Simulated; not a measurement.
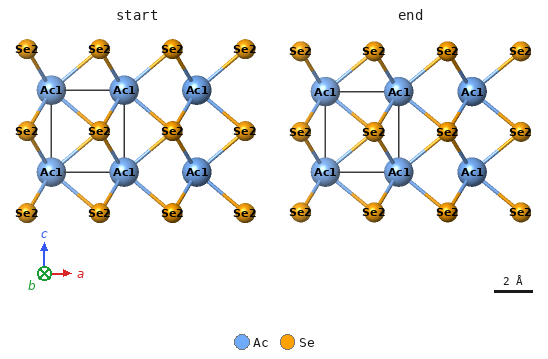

The structure of solid AcSe (built on the WC type) (coarse preliminary run) before (left) and after (right) a relaxation, at one scale.

The picture is a ball-and-stick view of the cell of the calculation, repeated 2 × 1 × 1 with one cell outlined, seen along the b axis.

Computed with DFT PBEsol, scalar-relativistic, plane waves, PAW.

Input
```yaml
crystal:
  lattice:
    - [4.4525417965, 0.0, 0.0]
    - [-2.2262708982, 3.8560143072, 0.0]
    - [0.0, 0.0, 4.3454601961]
  atoms:
    - { symbol: Ac, position: [0.0, 0.0, 0.0] }
    - { symbol: Se, position: [0.6666666667, 0.3333333333, 0.5] }
basis:
  ecutwfc: 600
  ecutrho_ratio: 5
kpoints:
  mp_grid: { grid: [6, 6, 4] }
hamiltonian:
  xc: pbesol
scf:
  occupations: { method: gaussian, width: 0.05 }
output:
  forces: true
  stress: true
  eigenvalues: true
relax:
  f_tol: 0.04
  max_steps: 40
  cell: { stress_tol: 0.4, fix: [volume] }
```

Launched with:
```bash
dft run input.yaml --threads 4 --pin off --max-ram 4096MiB --backend cpu --events-out ev --progress --plain --runs-dir out
```

Describe what moved and what it gained.

Answer. No atom moves by more than 0.005 Å relative to the cell. The drawn cell changes at constant volume: a = b 4.453 → 4.492 Å (+0.9 %), c 4.345 → 4.270 Å (−1.7 %). Among the contacts that change: Ac1–Se2 3.366 → 3.359 Å. The space group stays P-6m2 (No. 187). The energy falls by 5.2 meV per cell of the calculation in 1 accepted move (2 points after the start). All forces vanish by symmetry, so only the cell relaxes. Pressure: −7.78 GPa at the start and −7.69 GPa at the end. The SCF was repeated once at an unchanged geometry on a basis and grid sized afresh for the cell, which shifted the energy by less than 0.05 meV per cell of the calculation at most. Cost: 6.7 s on 4 threads of Arm Neoverse V2, with other jobs on the host, peak memory 0.53 GiB.
